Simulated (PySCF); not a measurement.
**C6H7NOSi (SMILES C#CC#C[SiH2]N(C)C=O): density, localisation and related maps**

Input file:

```
{"job": {"kind": "uv", "xc": "wB97X-D", "basis": "def2-SVPD", "nstates": 8, "ntriplets": 3}, "charge": 0, "multiplicity": 1}
C      4.701798     0.032844     0.382543
C      3.514747     0.134812     0.565227
C      2.176904     0.246353     0.773132
C      0.979722     0.342936     0.944800
Si    -0.831465     0.484668     1.291420
N     -1.519871     0.225805    -0.329636
C     -0.834854    -0.028879    -1.567067
C     -2.839160     0.291770    -0.222615
O     -3.349011     0.501743     0.863037
H      5.734577    -0.054629     0.223244
H     -1.224022    -0.616297     2.160834
H     -1.127706     1.846520     1.715722
H     -0.020172     0.683766    -1.692366
H     -1.528099     0.068006    -2.403587
H     -0.413427    -1.036455    -1.572572
H     -3.427559     0.153464    -1.143526
```

Run with:

```sh
OMP_NUM_THREADS=1 python probes_run.py task.json out
```

Geometry: GFN2-xTB.

Level of theory: wB97X-D/def2-SVPD, SCF density, gas phase in PySCF.

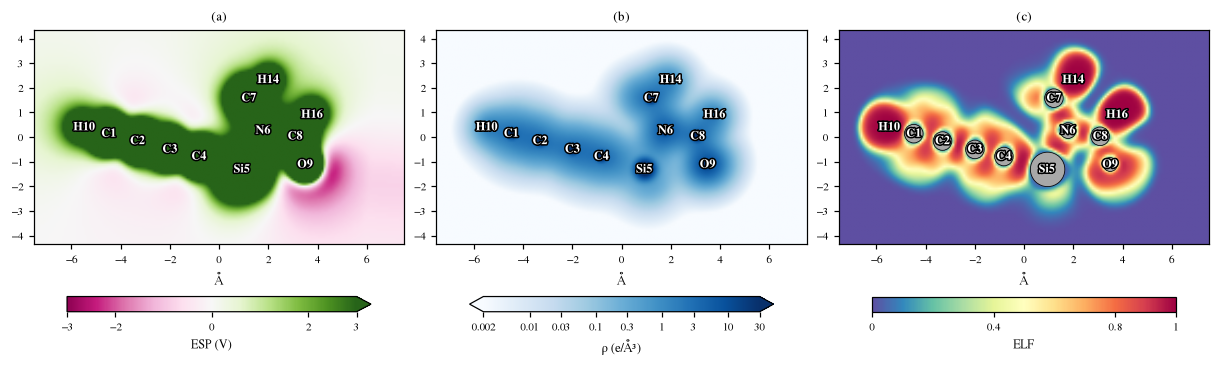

Figure 1. (a) molecular electrostatic potential; (b) total electron density; (c) ELF on the plane of atoms N6, C8 and O9. Grey discs cover the atomic cores in the ELF map.

Read the bonding off the picture.

Answer. The section cuts through C, Si, N, O and H sites. C–C (1.21 Å): ρ is about 2.7 e/Å³ halfway; the ELF peaks at about 0.85 between the atoms (a multiple bond). C–O (1.22 Å): ρ at the midpoint is about 3.3 e/Å³; the ELF peaks at about 0.85 between the atoms; a short, multiple covalent bond. C–N (1.33 Å): ρ at the midpoint is about 2.5 e/Å³; the ELF peaks at about 0.90 between the atoms (localised, covalent bonding). Si–N (1.78 Å): ρ at the midpoint is about 1 e/Å³; the ELF peaks at about 0.95 between the atoms; a shared but strongly polarised pair. C–Si (1.85 Å): ρ at the midpoint is about 0.94 e/Å³; the ELF peaks at about 1 between the atoms (a shared electron pair). The ELF also peaks beside O9, away from the bonds: lone-pair regions. In this plane, outside the dense part of the molecule, the potential is most negative (−2.3 V) near O9.

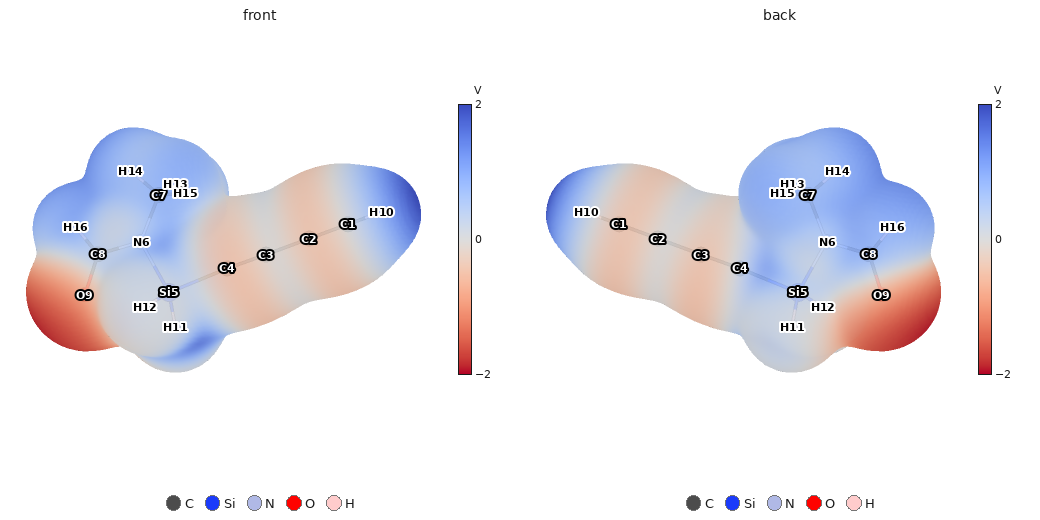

Figure 2. The electrostatic potential painted on the density surface at 0.002 e/bohr³, seen from the front and from behind; red is negative and blue positive.

Describe the electrostatic potential map.

Answer. The most negative region (about −1.9 V, or −44 kcal/mol for a unit charge) lies over O9, the most positive (about +1.9 V, or +44 kcal/mol for a unit charge) over H10. O9 is a likely acceptor of a hydrogen bond.

How polar is the molecule by this calculation?

Answer. Its dipole moment is 3.76 D.

Time and hardware: the TDDFT wB97X-D/def2-SVPD run behind this (16 atoms in its input) took 2.3 min of wall time on one thread of AMD EPYC, with a peak memory of 1.1 GiB. The host was shared with other jobs.
